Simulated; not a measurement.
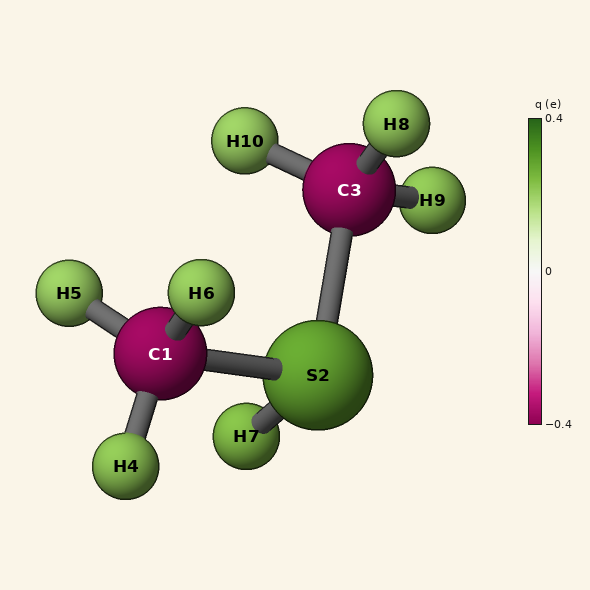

Atoms are coloured by their Mulliken charges. State: charge +1, singlet. Computed geometry: PBE0-D4/def2-TZVP optimisation. No frequency run is at hand to confirm it as a minimum. Level of theory: RKS PBE0-D4/def2-TZVP.

List the Mulliken charges.

```json
{"atom": "C1", "value (e)": "−0.37"}
{"atom": "S2", "value (e)": "0.28"}
{"atom": "C3", "value (e)": "−0.37"}
{"atom": "H4", "value (e)": "0.21"}
{"atom": "H5", "value (e)": "0.20"}
{"atom": "H6", "value (e)": "0.20"}
{"atom": "H7", "value (e)": "0.23"}
{"atom": "H8", "value (e)": "0.20"}
{"atom": "H9", "value (e)": "0.21"}
{"atom": "H10", "value (e)": "0.20"}
```

Mulliken values depend strongly on the basis set and can even reverse the polarity of a bond.

The PBE0-D4/def2-TZVP relaxation behind this (10 atoms in its input) took 14 s (wall time) on 2 threads of Arm Neoverse V2. The host was shared with other jobs. The program was a development build.
